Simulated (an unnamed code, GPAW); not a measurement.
# Polarising 2H-MoOSe monolayer with a field along the normal

The dipole of the cell at several fields, atoms fixed. What does the strongest field give, and what length does the slope stand for?

Set-up. GPAW 26.7.0, plane waves (500 eV), PAW setups, PBE, 12×12 mesh, a dipole layer in the vacuum; geometry relaxed without an applied field with the unnamed code. The cell's area is 8.15 Å², and e/ε0 = 180.95 V Å.

What came out, but for one run:

```tsv
field (V/Å)	dipole (e Å)
−0.2	−0.1448
−0.1	−0.1244
−0.05	−0.1142
0.05	−0.0937
0.1	−0.0835
0.2	−0.0629
0.3	?
```

**Question.** What is the dipole at 0.3 V/Å?

A: A line through the 6 points has the slope α = 0.205 e Å per V/Å and the intercept p₀ = −0.1039 e Å (r.m.s. residual 5.0e−05). At 0.3 V/Å it gives p = −0.1039 + 0.205 × 0.3 = −0.0425 e Å; the run gives −0.0424 e Å, so the response stays linear to 0.2 % of the induced part. Dividing by ε0 and the area: α/(ε0 A) = 0.205 × 180.95 / 8.15 = 4.55 Å, against 2.88 Å between the outer nuclei. For a gapped layer this length is t(1 − 1/ε), so it fixes ε only once a thickness t is chosen.

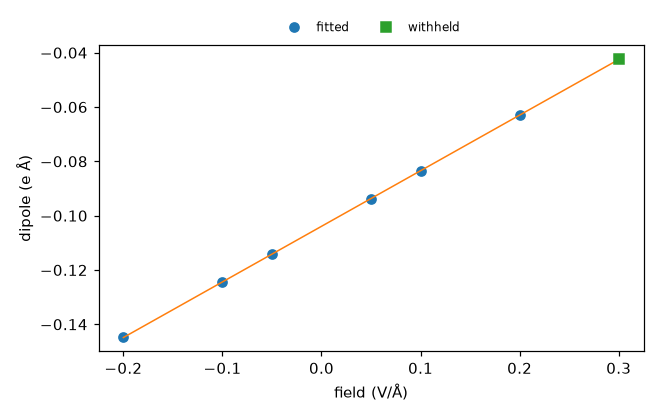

The line and the withheld run.

**Limits.** This is the electronic response alone; ions that move would add to it in polar layers. No run was spin-polarised, so magnetic states weren't tested.

Wall times in the study that this comes from, which may hold more runs than are used here (PBE, MoSeO, 3 atoms), on shared hosts:

| program | run | k-mesh | cutoff | hardware | runs | wall time |
| --- | --- | --- | --- | --- | --- | --- |
| unnamed code | cell relaxation | 12×12×1 | 420 eV | 4 threads of Intel Xeon Platinum 8488C (Sapphire Rapids) | 1 | 13 s |

[Logs are printed without paths, hosts, clocks, repeated set-up lines and the standing remarks that a program may print on its own settings, such as how far it seeks lower states.]
